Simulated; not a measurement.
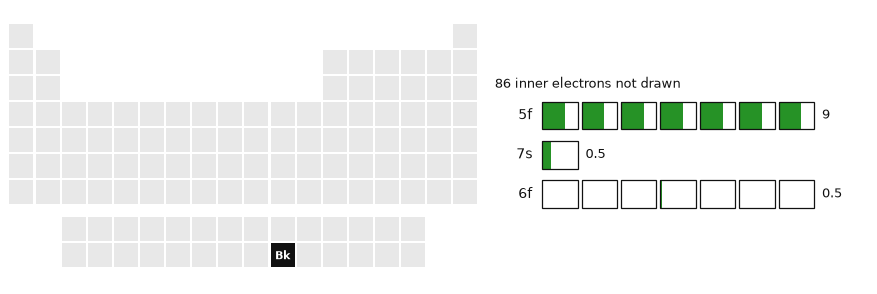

**Figure 1.** Left, the place of berkelium in the periodic table; right, the outer shells as the input fills them: a box for each of the 2l + 1 orbitals, shaded by the share of the shell that is filled, with the electron count at the right.

# Run report: Bk⁺, atomic calculation

- system: Bk⁺ (Z = 97, 96 electrons) in the configuration [Rn] 5f9 6f0.5 7s0.5 (5f: 7 up, 2 down, 6f: 0.5 up, 0 down, 7s: 0.5 up, 0 down).
- method: scalar-relativistic Kohn-Sham, TASK exchange with Perdew-Wang LDA correlation, spin-polarised, spherical densities, finite nucleus (the in-house radial solver)

**The input**
```
Z 97
configuration [Rn] 5f9 7s0.5 6f0.5
relativity scalar-relativistic
functional task,pw
spin polarised
nucleus finite rms 5.8153 fm
c 137.035999084
```

Energies in input and log are in hartree, lengths in bohr (the nuclear radius in fm).

Hardware: 1 CPU thread, shared host.

**Output**
```
1s      1   1.0000       -4859.24880112
2s      1   1.0000        -929.49293320
2p      1   3.0000        -757.43944624
3s      1   1.0000        -239.54497425
3p      1   3.0000        -192.26395166
3d      1   5.0000        -154.33744133
4s      1   1.0000         -63.45061067
4p      1   3.0000         -47.97644088
4d      1   5.0000         -33.48307377
4f      1   7.0000         -18.52975749
5s      1   1.0000         -14.77671828
5p      1   3.0000          -9.86290726
5d      1   5.0000          -4.96240872
5f      1   7.0000          -0.50507931
6s      1   1.0000          -2.49393338
6p      1   3.0000          -1.30576096
7s      1   0.5000          -0.37120520
6f      1   0.5000          -0.05753354
1s      2   1.0000       -4859.24865745
2s      2   1.0000        -929.49239848
2p      2   3.0000        -757.43876794
3s      2   1.0000        -239.51278659
3p      2   3.0000        -192.22960717
3d      2   5.0000        -154.31009830
4s      2   1.0000         -63.43096394
4p      2   3.0000         -47.96069356
4d      2   5.0000         -33.46465307
4f      2   7.0000         -18.49747206
5s      2   1.0000         -14.68908703
5p      2   3.0000          -9.74303197
5d      2   5.0000          -4.80994158
5f      2   2.0000          -0.34177319
6s      2   1.0000          -2.35745931
6p      2   3.0000          -1.20493239
7s      2   0.0000          -0.30062464
6f      2   0.0000          -0.07114172
Etot -32049.368757121727
Ekin 38545.16660023334
Encl -81895.76789838735
Eh 11817.311035291827
Exc -516.0784942595428
err 6.2299332050730205e-06
it 20
```

**Orbitals**

| orbital | occupation | energy (eV) | ⟨r⟩ (bohr) | outer maximum (bohr) |
| --- | --- | --- | --- | --- |
| 1s up | 1 | −132226.9 | 0.01260 | 0.00736 |
| 1s down | 1 | −132226.9 | 0.01260 | 0.00736 |
| 2s up | 1 | −25292.8 | 0.05286 | 0.0444 |
| 2s down | 1 | −25292.8 | 0.05286 | 0.0444 |
| 2p up | 3 | −20611.0 | 0.05001 | 0.0386 |
| 2p down | 3 | −20611.0 | 0.05001 | 0.0386 |
| 3s up | 1 | −6518.4 | 0.1365 | 0.126 |
| 3s down | 1 | −6517.5 | 0.1365 | 0.126 |
| 3p up | 3 | −5231.8 | 0.1420 | 0.130 |
| 3p down | 3 | −5230.8 | 0.1420 | 0.130 |
| 3d up | 5 | −4199.7 | 0.1296 | 0.107 |
| 3d down | 5 | −4199.0 | 0.1296 | 0.107 |
| 4s up | 1 | −1726.6 | 0.2941 | 0.280 |
| 4s down | 1 | −1726.0 | 0.2941 | 0.280 |
| 4p up | 3 | −1305.5 | 0.3189 | 0.302 |
| 4p down | 3 | −1305.1 | 0.3189 | 0.302 |
| 4d up | 5 | −911.121 | 0.3299 | 0.305 |
| 4d down | 5 | −910.620 | 0.3299 | 0.305 |
| 4f up | 7 | −504.220 | 0.3216 | 0.262 |
| 4f down | 7 | −503.342 | 0.3215 | 0.262 |
| 5s up | 1 | −402.095 | 0.6038 | 0.576 |
| 5s down | 1 | −399.710 | 0.6024 | 0.575 |
| 5p up | 3 | −268.383 | 0.6827 | 0.642 |
| 5p down | 3 | −265.121 | 0.6807 | 0.641 |
| 5d up | 5 | −135.034 | 0.7931 | 0.719 |
| 5d down | 5 | −130.885 | 0.7908 | 0.717 |
| 6s up | 1 | −67.863 | 1.331 | 1.21 |
| 6s down | 1 | −64.150 | 1.350 | 1.22 |
| 6p up | 3 | −35.532 | 1.655 | 1.46 |
| 6p down | 3 | −32.788 | 1.683 | 1.48 |
| 5f up | 7 | −13.744 | 1.197 | 0.895 |
| 7s up | 0.5 | −10.101 | 3.522 | 3.13 |
| 5f down | 2 | −9.300 | 1.242 | 0.892 |
| 6f up | 0.5 | −1.566 | 12.60 | 12.3 |

**Slater integrals of the outer shells (hartree)**

```tsv
integral	value
F0(6f,6f)	0.0719
F2(6f,6f)	0.0425
F4(6f,6f)	0.0292
F6(6f,6f)	0.0219
F0(6f,7s)	0.0870
G3(6f,7s)	0.0017
F0(6f,5f)	0.0872
F2(6f,5f)	0.0017
```

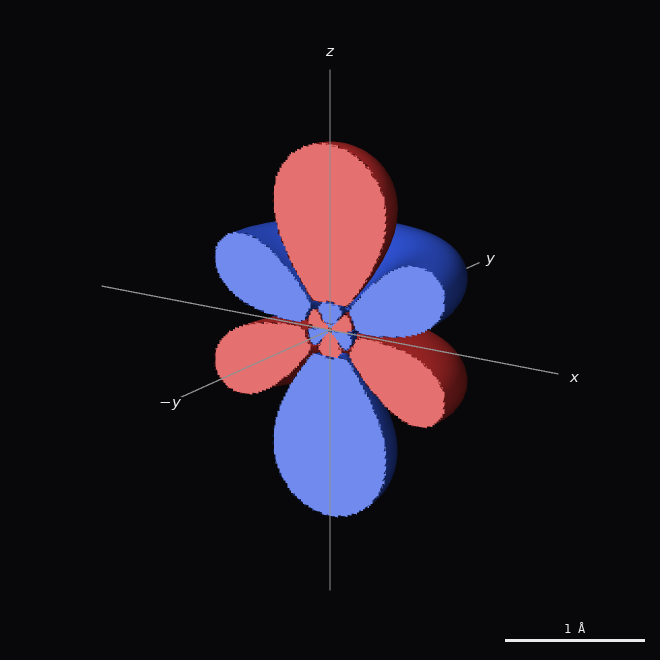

**Figure 2.** The 5f(z³) orbital of down spin. The radial function comes from the spherical calculation and is multiplied by a real spherical harmonic; the overall sign is chosen so that the largest lobe of P(r) is positive; at the scalar-relativistic level it is the large component. The surface of constant |ψ| that holds about 90 % of the electron is drawn, red where ψ is positive and blue where it is negative, with the half in front of the xz plane cut away and the cut face painted. It has the nodal plane xy and two cones about z and 1 radial node, at r = 0.392 bohr. The outermost maximum of P² lies at 0.892 bohr, ⟨r⟩ = 1.24 bohr, 90 % of the charge lies within 2.03 bohr, and the eigenvalue is −9.30 eV, with 2 electrons in the shell for this spin.

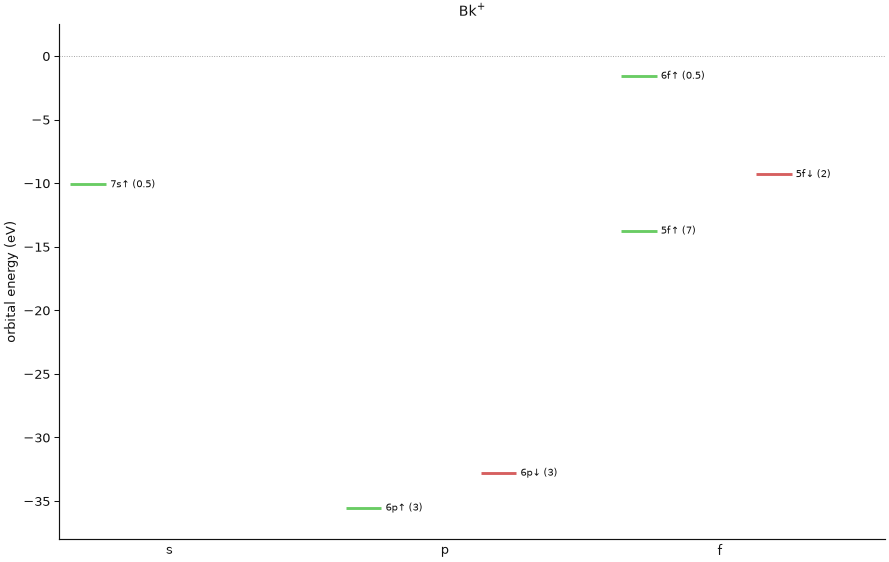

**Figure 3.** The outer levels are drawn (occupations in brackets, up spins at the left of each column and down spins at the right). The highest occupied level is 6f up at −1.57 eV. The highest 4 occupied levels, from the top down, are 6f up (−1.57 eV), 5f down (−9.30 eV), 7s up (−10.1 eV), 5f up (−13.7 eV). The largest exchange splitting (down less up) among the shells drawn in both spins is that of 5f, 4.44 eV.

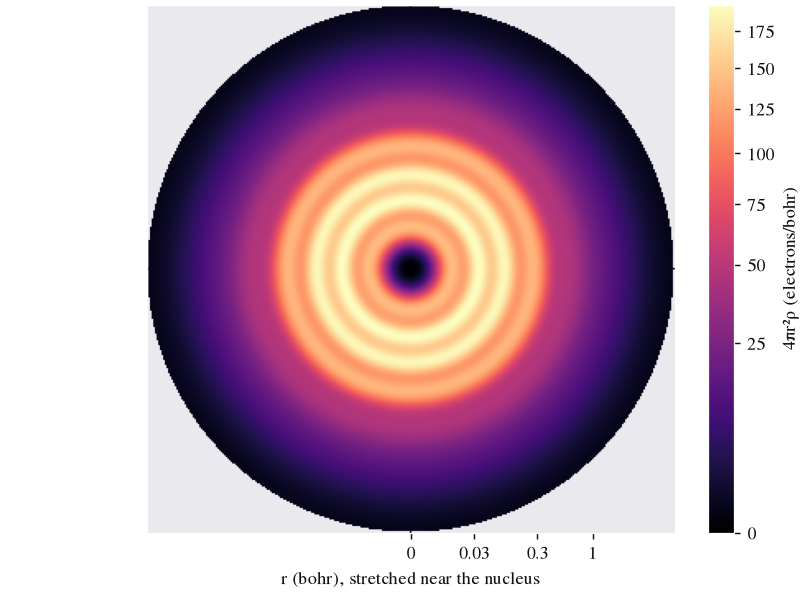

**Figure 4.** The radial density 4πr²ρ as a disc about the nucleus, with the radius drawn as r to the power 0.3. There are 5 maxima, at r = 0.00766, 0.0392, 0.111, 0.269 and 12.3 bohr, parted by minima at 0.0159, 0.0691, 0.192 and 6.71 bohr, inside which lie 1.8, 10.8, 30.2 and 95.5 electrons. The outermost maximum is faint. The configuration has 7 principal shells, so not every shell has a maximum of its own.

**Results in brief**

| quantity | value |
| --- | --- |
| outcome | converged |
| total energy | −32049.3688 hartree |
| kinetic energy | 38545.1666 hartree |
| electron–nucleus energy | −81895.7679 hartree |
| Hartree energy | 11817.3110 hartree |
| exchange–correlation energy | −516.078494 hartree |
| radius at density 0.001 e/bohr³ | 4.02 bohr |
| SCF iterations | 20 |
| wall time | 0.66 s |
